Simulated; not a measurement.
# Density of states of amorphous Ge₂Sb₂Te₅ with 5 at. % C by PBE and r²SCAN

Amorphous Ge₂Sb₂Te₅ with 5 at. % C. The cell has 76 atoms. It was melted and quenched with a machine-learned potential, then relaxed with PBE. The same atoms were then run with PBE and r²SCAN, each at the Γ point alone. Each curve has its zero at its own highest filled level.

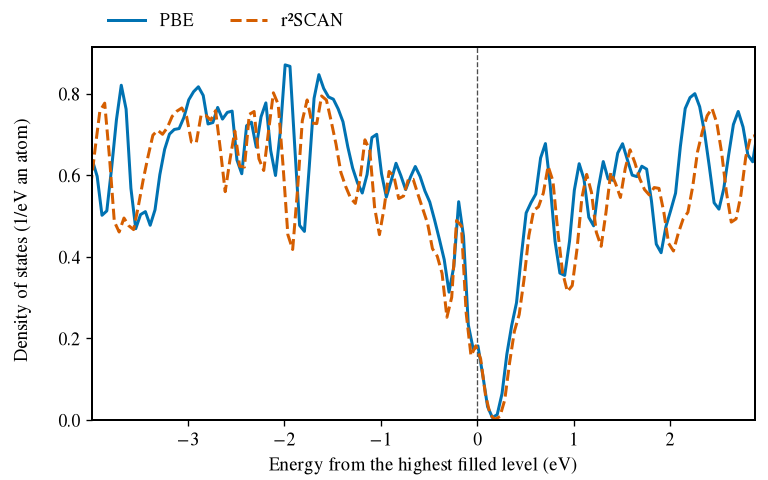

| functional | gap (eV) |
| --- | --- |
| PBE | 0.34 |
| r²SCAN | 0.38 |

From PBE to r²SCAN the gap grows by 0.04 eV, from 0.34 to 0.38 eV. Spin–orbit coupling is left out.

Unless a measurement is named, the values are calculated.

Measured cost of the runs behind these results (SCF and DOS, Ge4Sb4Te10C, 76 atoms, k-mesh 1×1×1), all on 4 threads of Arm Neoverse V2, shared host:

| level | cutoff | wall time |
| --- | --- | --- |
| PBE+D3(BJ) | 420 eV | 38 s |
| r2SCAN+D3(BJ) | 500 eV | 91 s |
